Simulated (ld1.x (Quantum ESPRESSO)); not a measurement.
**A PAW potential for niobium, from input to tests**

Aim: build the potential from the settings below, then test how well it stands in for the atom: other configurations, scattering, ghost states and the plane-wave cutoff that it needs.

Method: ld1.x (Quantum ESPRESSO) 7.5, PBE, scalar-relativistic.

**1. The design**

The settings as typed:

- element: niobium (Nb, Z = 41)
- type: PAW
- frozen core: [Kr]
- valence charge: 5
- reference configuration: 4d4 5s0.5 5p0 (charge +0.5)
- partial waves: 5s (bound): rcut 2.75, rcutus 3.20 bohr; 5s channel at 1.2 Ry: rcut 2.75, rcutus 3.20 bohr; 5p (bound, empty): rcut 2.35, rcutus 3.00 bohr; 5p channel at 0.25 Ry: rcut 2.35, rcutus 3.00 bohr; 4d (bound): rcut 2.05, rcutus 2.40 bohr; 4d channel at -0.1 Ry: rcut 2.05, rcutus 2.40 bohr
- local potential: all-electron potential smoothed inside 2.00 bohr (lloc = -1)
- core correction: Bessel-smoothed model core, default radius (core density twice the valence density)
- augmentation charge: BESSEL, radius 1.60 bohr

**2. Generating the potential**

File Nb.in:

```
 &input
   title='Nb', zed=41., rel=1, dft='PBE', iswitch=3,
   config='[Kr] 4d4 5s0.5 5p0',
   nld=3, rlderiv=3.50, eminld=-2.0, emaxld=5.0, deld=0.02
 /
 &inputp
   pseudotype=3, lpaw=.true., tm=.true., lloc=-1, rcloc=2.00,
   nlcc=.true., new_core_ps=.true.,
   which_augfun='BESSEL', rmatch_augfun=1.60,
   file_pseudopw='Nb.UPF', file_wfcaegen='ae.wfc', file_wfcncgen='nc.wfc', file_beta='beta', file_chi='chi', file_wfcusgen='us.wfc'
 /
6
5S  1  0   0.50   0.00  2.75  3.20  0.0
5S  1  0   0.00   1.20  2.75  3.20  0.0
5P  2  1   0.00   0.00  2.35  3.00  0.0
5P  2  1   0.00   0.25  2.35  3.00  0.0
4D  3  2   4.00   0.00  2.05  2.40  0.0
4D  3  2   0.00  -0.10  2.05  2.40  0.0
 &test
   configts(1)='4d4 5s0.5 5p0'
 /
```

On the command line:

```sh
ld1.x < Nb.in > Nb.out
```

The output, Nb.out (without the banner and most projector matrices):

```text
     Program LD1 v.7.5
     --------------------------- All-electron run ----------------------------

     Nb
     scalar relativistic calculation

     atomic number is 41.00
     dft =PBE   lsd =0 sic =0 latt =0  beta=0.20 tr2=1.0E-14
     Exchange-correlation= PBE
                           (   1   4   3   4   0   0   0)
     mesh =1227 r(mesh) = 100.62774 a.u. xmin = -7.00 dx = 0.01250
     1 Ry =  13.60569312 eV, c = 137.03599908

     n l     nl                  e(Ry)          e(Ha)          e(eV)
     1 0     1S 1( 2.00)     -1382.6292      -691.3146    -18811.6284
     2 0     2S 1( 2.00)      -193.5834       -96.7917     -2633.8364
     2 1     2P 1( 6.00)      -172.8739       -86.4370     -2352.0696
     3 0     3S 1( 2.00)       -32.4832       -16.2416      -441.9558
     3 1     3P 1( 6.00)       -25.7131       -12.8565      -349.8444
     4 0     4S 1( 2.00)        -4.5150        -2.2575       -61.4297
     4 1     4P 1( 6.00)        -2.7619        -1.3810       -37.5780
     3 2     3D 1(10.00)       -14.6475        -7.3238      -199.2900
     4 2     4D 1( 4.00)        -0.4433        -0.2216        -6.0311
     5 0     5S 1( 0.50)        -0.4856        -0.2428        -6.6074
     5 1     5P 1( 0.00)        -0.2443        -0.1221        -3.3234

     final scf error:  5.8E-15 reached in  26 iterations

     Etot =   -7639.035245 Ry,   -3819.517623 Ha, -103934.369304 eV

     Ekin =    7865.414732 Ry,    3932.707366 Ha,  107014.419133 eV
     Encl =  -18395.153666 Ry,   -9197.576833 Ha, -250278.815733 eV
     Eh   =    3127.920976 Ry,    1563.960488 Ha,   42557.532911 eV
     Exc  =    -237.217287 Ry,    -118.608644 Ha,   -3227.505614 eV

     normalization and overlap integrals

     s(1S/1S) =  1.000000  <r> =   0.0361  <r2> =    0.0018  r(max) =   0.0235
     s(2S/2S) =  1.000000  <r> =   0.1580  <r2> =    0.0294  r(max) =   0.1335
     s(2P/2P) =  1.000000  <r> =   0.1377  <r2> =    0.0232  r(max) =   0.1066
     s(3S/3S) =  1.000000  <r> =   0.4432  <r2> =    0.2251  r(max) =   0.3961
     s(3P/3P) =  1.000000  <r> =   0.4458  <r2> =    0.2314  r(max) =   0.3912
     s(4S/4S) =  1.000000  <r> =   1.1598  <r2> =    1.5263  r(max) =   1.0371
     s(4P/4P) =  1.000000  <r> =   1.3041  <r2> =    1.9541  r(max) =   1.1179
     s(3D/3D) =  1.000000  <r> =   0.4330  <r2> =    0.2261  r(max) =   0.3325
     s(4D/4D) =  1.000000  <r> =   2.1321  <r2> =    5.6833  r(max) =   1.4902
     s(5S/5S) =  1.000000  <r> =   3.5493  <r2> =   14.3684  r(max) =   3.0009
     s(5P/5P) =  1.000000  <r> =   4.7574  <r2> =   26.0177  r(max) =   3.9018

     ------------------------ End of All-electron run ------------------------

     --------------------- Generating PAW atomic setup --------------------

      Generating local potential from pseudized AE potential:
      Matching radius rcloc =   2.0000

      Local pseudo, rcloc= 1.987 Estimated cut-off energy=     6.23 Ry

      Computing core charge for nlcc:

       r > 1.65 : true rho core
      Core charge pseudized with two Bessel functions
      Integrated core pseudo-charge :  11.51
      Wfc-us  5S rcutus= 3.194  Estimated cut-off energy=     4.45 Ry
      Wfc-us  5S rcutus= 3.194  Estimated cut-off energy=     8.36 Ry
      Wfc-us  5P rcutus= 2.964  Estimated cut-off energy=     8.00 Ry
      Wfc-us  5P rcutus= 2.964  Estimated cut-off energy=     8.58 Ry
      Wfc-us  4D rcutus= 2.426  Estimated cut-off energy=    19.58 Ry
      Wfc-us  4D rcutus= 2.426  Estimated cut-off energy=    21.54 Ry

     Required augmentation: BESSEL   radius:    1.600000
     Suggested rho cutoff for augmentation:  38.48 Ry

     Estimated PAW energy = -242.341106 Ryd

     The PAW screened D coefficients
     0.95750     1.03378     0.00000     0.00000     0.00000     0.00000
     1.03378     1.18105     0.00000     0.00000     0.00000     0.00000
     0.00000     0.00000     0.10054     0.15990     0.00000     0.00000
     0.00000     0.00000     0.15990     0.25196     0.00000     0.00000
     0.00000     0.00000     0.00000     0.00000    -0.31759    -0.19121
     0.00000     0.00000     0.00000     0.00000    -0.19121    -0.11232

     The PAW descreened D coefficients (US)
    -0.17909    -0.13944     0.00000     0.00000     0.00000     0.00000
    -0.13944    -0.02102     0.00000     0.00000     0.00000     0.00000
     0.00000     0.00000     0.19263     0.24502     0.00000     0.00000
     0.00000     0.00000     0.24502     0.30868     0.00000     0.00000
     0.00000     0.00000     0.00000     0.00000     1.27544     0.89262
     0.00000     0.00000     0.00000     0.00000     0.89262     0.62387

     ------------------- End of pseudopotential generation -------------------

     [... the all-electron block is printed once more ...]


     Computing logarithmic derivative in   3.50853
     Computing logarithmic derivative in   3.50853
     Computing the partial wave expansion
     R is outside the sphere for l=    0 j= 0.00
     R is outside the sphere for l=    0 j= 0.00
     R is outside the sphere for l=    1 j= 0.00
     R is outside the sphere for l=    1 j= 0.00
     R is outside the sphere for l=    2 j= 0.00
     R is outside the sphere for l=    2 j= 0.00

     ---------------------- Testing the pseudopotential ----------------------

     Nb
     scalar relativistic calculation

     atomic number is 41.00   valence charge is  5.00
     dft = SLA  PW   PBX  PBC   lsd =0 sic =0 latt =0  beta=0.20 tr2=1.0E-14
     mesh =1227 r(mesh) = 100.62774 xmin = -7.00 dx = 0.01250

     n l     nl             e AE (Ry)        e PS (Ry)    De AE-PS (Ry)
     3 2     4D   1( 4.00)       -0.44328       -0.44328        0.00000
     1 0     5S   1( 0.50)       -0.48563       -0.48564        0.00000
     2 1     5P   1( 0.00)       -0.24426       -0.24426        0.00000

     eps = 4.5E-16  iter =  3

     Etot =   -7639.035245 Ry,   -3819.517623 Ha, -103934.369304 eV
     Etotps =  -242.341108 Ry,    -121.170554 Ha,   -3297.218747 eV

     Ekin =      27.988793 Ry,      13.994396 Ha,     380.806928 eV
     Encl =     -41.279976 Ry,     -20.639988 Ha,    -561.642689 eV
     Ehrt =       8.167360 Ry,       4.083680 Ha,     111.122601 eV
     Ecxc =    -237.217285 Ry,    -118.608643 Ha,   -3227.505586 eV
     (Ecc =     -16.404826 Ry,      -8.202413 Ha,    -223.199032 eV)

     ---------------------- End of pseudopotential test ----------------------
```

Run time: 1.6 s. Hardware: 1 thread of Neoverse-V2, shared host. This counts the later configuration tests of the new file too.

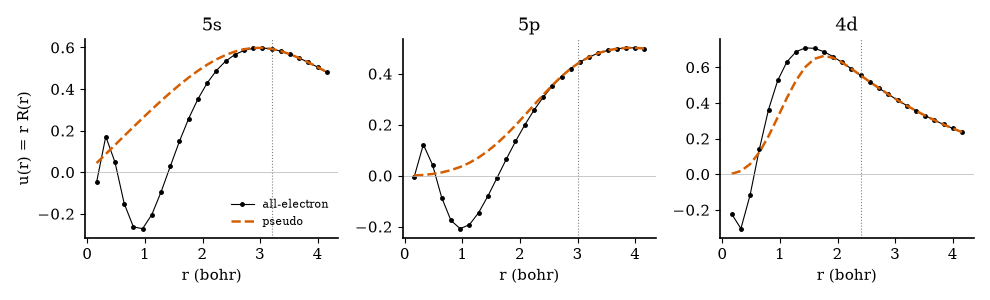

Bound waves of the atom and their pseudo partners (5s, 5p, 4d), with the matching radii dotted. The curves join 26 sampled radii, too few to resolve the innermost nodes.

**3. Transferability test**

File Nb.test.in:

```
 &input
   title='Nb', zed=41., rel=1, dft='PBE', iswitch=2,
   config='[Kr] 4d4 5s0.5 5p0'
 /
 &test
   file_pseudo='Nb.UPF', nconf=8,
   configts(1)='4d4 5s0.5 5p0',
   configts(2)='4d4 5s1 5p0',
   configts(3)='4d4 5s0 5p0',
   configts(4)='4d3 5s0 5p0',
   configts(5)='4d4 5s0 5p1',
   configts(6)='4d3 5s1 5p1',
   configts(7)='4d4.5 5s0.5 5p0',
   configts(8)='4d3 5s2 5p0'
 /
```

On the command line:

```sh
ld1.x < Nb.test.in > Nb.test.out
```

Nb.test.out, the pseudopotential blocks:

```text
     ---------------------- Testing the pseudopotential ----------------------

     Nb
     scalar relativistic calculation

     atomic number is 41.00   valence charge is  5.00
     dft =SLA  PW   PBX  PBC   lsd =0 sic =0 latt =0  beta=0.20 tr2=1.0E-14
     mesh =1227 r(mesh) = 100.62774 xmin = -7.00 dx = 0.01250

     n l     nl             e AE (Ry)        e PS (Ry)    De AE-PS (Ry)
     3 2     4D   1( 4.00)       -0.44328       -0.44328        0.00000
     1 0     5S   1( 0.50)       -0.48563       -0.48564        0.00000
     2 1     5P   1( 0.00)       -0.24426       -0.24426        0.00000

     eps = 4.5E-16  iter =  3

     Etot =   -7639.035245 Ry,   -3819.517623 Ha, -103934.369304 eV
     Etotps =  -242.341108 Ry,    -121.170554 Ha,   -3297.218747 eV

     Ekin =      27.988793 Ry,      13.994396 Ha,     380.806928 eV
     Encl =     -41.279976 Ry,     -20.639988 Ha,    -561.642689 eV
     Ehrt =       8.167360 Ry,       4.083680 Ha,     111.122601 eV
     Ecxc =    -237.217285 Ry,    -118.608643 Ha,   -3227.505586 eV
     (Ecc =     -16.404826 Ry,      -8.202413 Ha,    -223.199032 eV)

     ---------------------- End of pseudopotential test ----------------------

     ---------------------- Testing the pseudopotential ----------------------

     Nb
     [...]
     n l     nl             e AE (Ry)        e PS (Ry)    De AE-PS (Ry)
     3 2     4D   1( 4.00)       -0.22345       -0.22383        0.00039
     1 0     5S   1( 1.00)       -0.29265       -0.29223       -0.00042
     2 1     5P   1( 0.00)       -0.08164       -0.08144       -0.00020

     eps = 6.5E-15  iter = 11

     Etot =   -7639.229153 Ry,   -3819.614576 Ha, -103937.007546 eV
     Etotps =  -242.534965 Ry,    -121.267483 Ha,   -3299.856309 eV
     dEtot_ae =      -0.193907 Ry
     dEtot_ps =      -0.193857 Ry,   Delta E=      -0.000050 Ry

     [...]
     ---------------------- End of pseudopotential test ----------------------

     ---------------------- Testing the pseudopotential ----------------------

     Nb
     [...]
     n l     nl             e AE (Ry)        e PS (Ry)    De AE-PS (Ry)
     3 2     4D   1( 4.00)       -0.68415       -0.68401       -0.00015
     1 0     5S   1( 0.00)       -0.69244       -0.69263        0.00019
     2 1     5P   1( 0.00)       -0.42277       -0.42295        0.00018

     eps = 1.7E-16  iter =  7

     Etot =   -7638.741336 Ry,   -3819.370668 Ha, -103930.370459 eV
     Etotps =  -242.047071 Ry,    -121.023535 Ha,   -3293.218163 eV
     dEtot_ae =       0.293910 Ry
     dEtot_ps =       0.294037 Ry,   Delta E=      -0.000128 Ry

     [...]
     ---------------------- End of pseudopotential test ----------------------

     ---------------------- Testing the pseudopotential ----------------------

     Nb
     [...]
     n l     nl             e AE (Ry)        e PS (Ry)    De AE-PS (Ry)
     3 2     4D   1( 3.00)       -1.40379       -1.42068        0.01689  !
     1 0     5S   1( 0.00)       -1.24362       -1.24844        0.00482
     2 1     5P   1( 0.00)       -0.89815       -0.90084        0.00269

     eps = 5.3E-17  iter =  7

     Etot =   -7637.709395 Ry,   -3818.854697 Ha, -103916.330190 eV
     Etotps =  -241.008715 Ry,    -120.504358 Ha,   -3279.090621 eV
     dEtot_ae =       1.325850 Ry
     dEtot_ps =       1.332393 Ry,   Delta E=      -0.006542 Ry

     [...]
     ---------------------- End of pseudopotential test ----------------------

     ---------------------- Testing the pseudopotential ----------------------

     Nb
     [...]
     n l     nl             e AE (Ry)        e PS (Ry)    De AE-PS (Ry)
     3 2     4D   1( 4.00)       -0.30687       -0.30732        0.00045
     1 0     5S   1( 0.00)       -0.35182       -0.35177       -0.00004
     2 1     5P   1( 1.00)       -0.12887       -0.12881       -0.00006

     eps = 5.2E-15  iter =  9

     Etot =   -7639.012213 Ry,   -3819.506106 Ha, -103934.055931 eV
     Etotps =  -242.318054 Ry,    -121.159027 Ha,   -3296.905079 eV
     dEtot_ae =       0.023032 Ry
     dEtot_ps =       0.023054 Ry,   Delta E=      -0.000022 Ry

     [...]
     ---------------------- End of pseudopotential test ----------------------

     ---------------------- Testing the pseudopotential ----------------------

     Nb
     [...]
     n l     nl             e AE (Ry)        e PS (Ry)    De AE-PS (Ry)
     3 2     4D   1( 3.00)       -0.42590       -0.43553        0.00962  !
     1 0     5S   1( 1.00)       -0.40176       -0.40133       -0.00043
     2 1     5P   1( 1.00)       -0.15257       -0.15202       -0.00055

     eps = 6.4E-15  iter = 10

     Etot =   -7639.024018 Ry,   -3819.512009 Ha, -103934.216552 eV
     Etotps =  -242.325477 Ry,    -121.162738 Ha,   -3297.006072 eV
     dEtot_ae =       0.011227 Ry
     dEtot_ps =       0.015631 Ry,   Delta E=      -0.004404 Ry

     [...]
     ---------------------- End of pseudopotential test ----------------------

     ---------------------- Testing the pseudopotential ----------------------

     Nb
     [...]
     n l     nl             e AE (Ry)        e PS (Ry)    De AE-PS (Ry)
     3 2     4D   1( 4.50)       -0.17735       -0.17671       -0.00064
     1 0     5S   1( 0.50)       -0.27163       -0.27219        0.00056
     2 1     5P   1( 0.00)       -0.07193       -0.07237        0.00044

     eps = 6.8E-17  iter =  9

     Etot =   -7639.188137 Ry,   -3819.594068 Ha, -103936.449497 eV
     Etotps =  -242.493721 Ry,    -121.246860 Ha,   -3299.295146 eV
     dEtot_ae =      -0.152891 Ry
     dEtot_ps =      -0.152613 Ry,   Delta E=      -0.000279 Ry

     [...]
     ---------------------- End of pseudopotential test ----------------------

     ---------------------- Testing the pseudopotential ----------------------

     Nb
     [...]
     n l     nl             e AE (Ry)        e PS (Ry)    De AE-PS (Ry)
     3 2     4D   1( 3.00)       -0.34067       -0.34935        0.00868  !
     1 0     5S   1( 2.00)       -0.34423       -0.34270       -0.00153
     2 1     5P   1( 0.00)       -0.10730       -0.10649       -0.00081

     eps = 1.5E-15  iter = 12

     Etot =   -7639.267089 Ry,   -3819.633544 Ha, -103937.523696 eV
     Etotps =  -242.568283 Ry,    -121.284142 Ha,   -3300.309624 eV
     dEtot_ae =      -0.231844 Ry
     dEtot_ps =      -0.227175 Ry,   Delta E=      -0.004668 Ry

     [...]
     ---------------------- End of pseudopotential test ----------------------
```

The tests as a table, with energies relative to 4d4 5s0.5 5p0.

| valence configuration | charge | ΔE all-electron (eV) | error AE − PS (meV) |
| --- | --- | --- | --- |
| 4d4 5s1 5p0 | 0 | -2.638 | -0.7 |
| 4d4 5s0 5p0 | +1 | 3.999 | -1.7 |
| 4d3 5s0 5p0 | +2 | 18.039 | -89 |
| 4d4 5s0 5p1 | 0 | 0.313 | -0.3 |
| 4d3 5s1 5p1 | 0 | 0.153 | -60 |
| 4d4.5 5s0.5 5p0 | 0 | -2.080 | -3.8 |
| 4d3 5s2 5p0 | 0 | -3.154 | -64 |

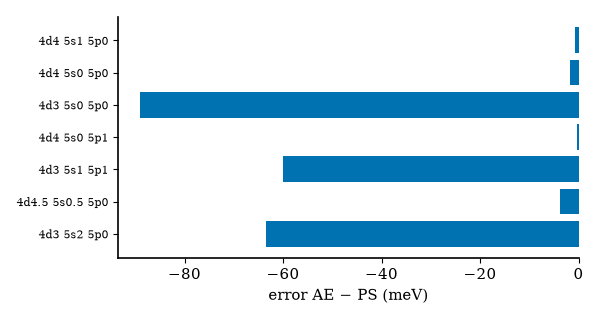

Error of the potential in each test configuration.

**4. Scattering by logarithmic derivatives**

Taken from the files of the generation run. The phase is arctan(r·u′/u) with u = r·R, unwrapped, with energies in Ry. A pole is an energy at which the radial function vanishes at the test radius. The pseudo phase is shifted by a multiple of π to meet the all-electron one at the reference energy. Levels narrower than the energy grid can be missing from the poles. The last column is the largest difference on the grid between −1 and +1 Ry.

| channel | radius (bohr) | reference (Ry) | poles AE | poles PS | window around the reference with phases within 0.05 rad (Ry) | largest difference near zero (rad) |
| --- | --- | --- | --- | --- | --- | --- |
| s | 3.51 | -0.49 | 0.49 | 0.49, 4.83 | below 2.5 | 0.000 |
| p | 3.51 | -0.24 | 1.27 | -1.72, 1.27 | -1.7 to 3.0 | 0.000 |
| d | 3.51 | -0.44 | -0.27, 2.80 | -0.27, 2.78 | below 4.4 | 0.002 |

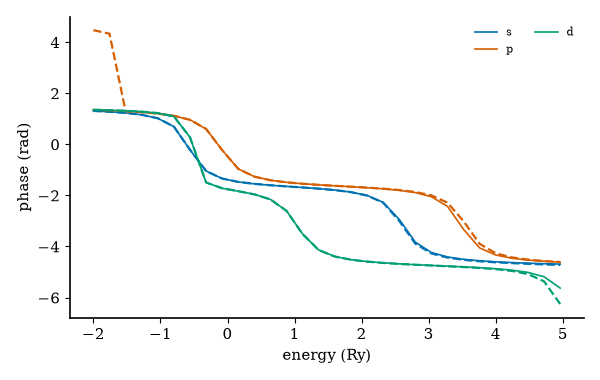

Phases by channel: all-electron solid, pseudo dashed.

**5. Plane-wave convergence, by spherical Bessel functions**

A separate test, outside the generator: the pseudo-atom's Hamiltonian at the reference potential is diagonalised in spherical Bessel functions j_l(qr) that vanish at 20 bohr, with q² up to the cutoff.

All-electron valence levels (Ry): 5s -0.4856, 5p -0.2443, 4d -0.4433. The lowest levels of each channel (Ry) by cutoff; the last column sums, over occupied levels, occupation times the distance from the level at 400 Ry. A positive value at high cutoff is not a bound level.

```csv
cutoff (Ry),s #1,s #2,p #1,p #2,d #1,f #1,Σ f·Δε (mRy)
8,-1.1129,-0.4856,-0.9462,-0.2442,-0.3084,0.0252,539.6
10,-1.9345,-0.4856,-1.3252,-0.2442,-0.3835,0.0252,239.1
12,-2.4562,-0.4856,-1.5193,-0.2443,-0.4251,0.0252,72.9
15,-2.7489,-0.4856,-1.6487,-0.2443,-0.4397,0.0252,14.5
18,-2.9437,-0.4856,-1.6851,-0.2443,-0.4430,0.0252,1.3
21,-2.9958,-0.4857,-1.7035,-0.2443,-0.4430,0.0252,1.2
25,-3.0213,-0.4857,-1.7155,-0.2443,-0.4431,0.0252,0.8
30,-3.0370,-0.4857,-1.7195,-0.2443,-0.4432,0.0252,0.2
35,-3.0413,-0.4857,-1.7205,-0.2443,-0.4433,0.0252,0.1
400,-3.0423,-0.4857,-1.7207,-0.2443,-0.4433,0.0252,0.0
```

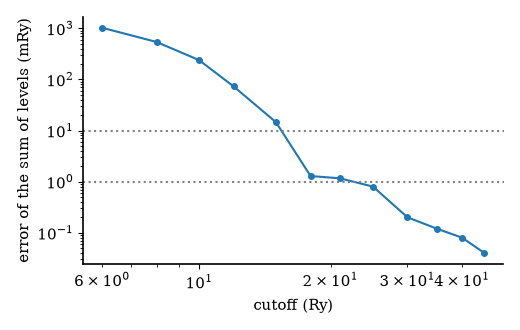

Occupation-weighted error of the valence levels against the cutoff; the dotted lines mark 10 and 1 mRy.

The sum stays within 10 mRy from 18 Ry and within 1 mRy from 25 Ry. The sum leaves out empty levels, which can need more. Ghost test: ghost states, bound below the all-electron valence or empty levels of the same l: s at -41.4 eV, p at -23.4 eV.

**6. What came out**

| quantity | value |
| --- | --- |
| cutoffs for 10 and 1 mRy, occupied levels | 18 Ry and 25 Ry |
| bound ghosts | s at -41.39 eV, p at -23.41 eV |
| largest test error (AE − PS) | -89 meV, for 4d3 5s0 5p0 |
| largest phase difference near zero energy, channels read | 0.002 rad |
| lowest eigenvalue of the overlap (Bessel basis) | 0.406 (s) |

It has a bound ghost (s, p), a state that the atom doesn't have, and that rules the file out. By total energies transferability is fair: the largest error is 89 meV on 18.0 eV, for 4d3 5s0 5p0. The potential is soft on the atom at that tolerance: the looser tolerance needs 18 Ry. The slowest occupied level is 4d: taken alone it needs 18 Ry to come within 1 mRy, against 6 Ry or less for 5s. Near zero energy the phases of the channels with partial waves agree within 0.002 rad. The pseudo curves have a pole with no partner nearby in the atom's: p at -1.72 Ry. These are tests on the free atom; a crystal test is still owed.
